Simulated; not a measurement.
# Electron bands of honeycomb SiC 5 layers

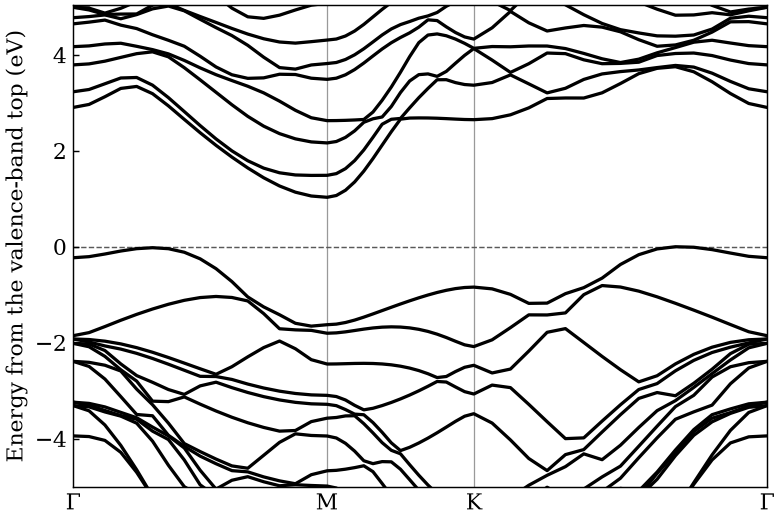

Honeycomb SiC 5 layers; a = 3.142 Å in the plane. The plot shows bands computed with PBE (a plane-wave cutoff of 420 eV and 18 × 18 × 1 k-points). Zero is the top of the valence band.

On the lines shown, the highest filled state is between Γ and K (about 31 % of the way from Γ), the lowest empty one at M. That makes an indirect gap of 1.03 eV. Vertical transitions start at 2.57 eV, between M and Γ (about 44 % of the way from M). PBE as a rule gives too small a gap, so the measured one is probably larger.

The run (SCF, bands and DOS, PBE-D3(BJ), SiC, 10 atoms, k-mesh 18×18×1, cutoff 420 eV) took 25 s on 2 threads of Arm Neoverse V2, shared host.
